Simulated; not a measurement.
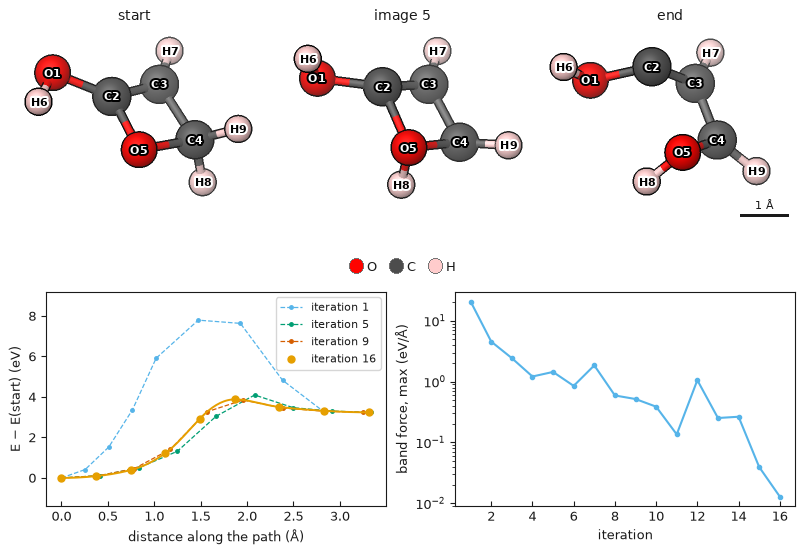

NEB run on C3H4O2. Images are numbered from 0 (start) to 8 (end). The plot follows the band through its iterations. A ball-and-stick model, seen from a free direction.

Method: UKS PBE0-D4/STO-3G. Settings: 7 movable images; climbing image; force threshold 0.03 eV/Å; iteration limit 60; starting path through a guess of the saddle point.

**Did the band converge, and can the barrier be trusted?**

The result is final at these settings. The band converged in 16 iterations. The largest component of the band force went from 21 to 0.013 eV/Å. The climbing image converged on the top of the path. Its vibrational analysis gives one imaginary mode (1198i cm⁻¹), as a transition state must have. The first iteration put the highest image at 7.79 eV. The highest point, image 5, lies 3.88 eV above the start and 0.64 eV above the end; the end is at +3.24 eV relative to the start.

Limits of the set-up: STO-3G is a minimal basis, so the numbers are rough.

Wall times: PBE0-D4/STO-3G vibrational analysis, 43 s; PBE0-D4/STO-3G path search (9 atoms), 2.4 min. They ran on one thread of Intel Xeon 6975P-C (Granite Rapids). The times give a sense of scale, and aren't a controlled comparison. The hosts were shared, so the times are rough. The program was a development build.
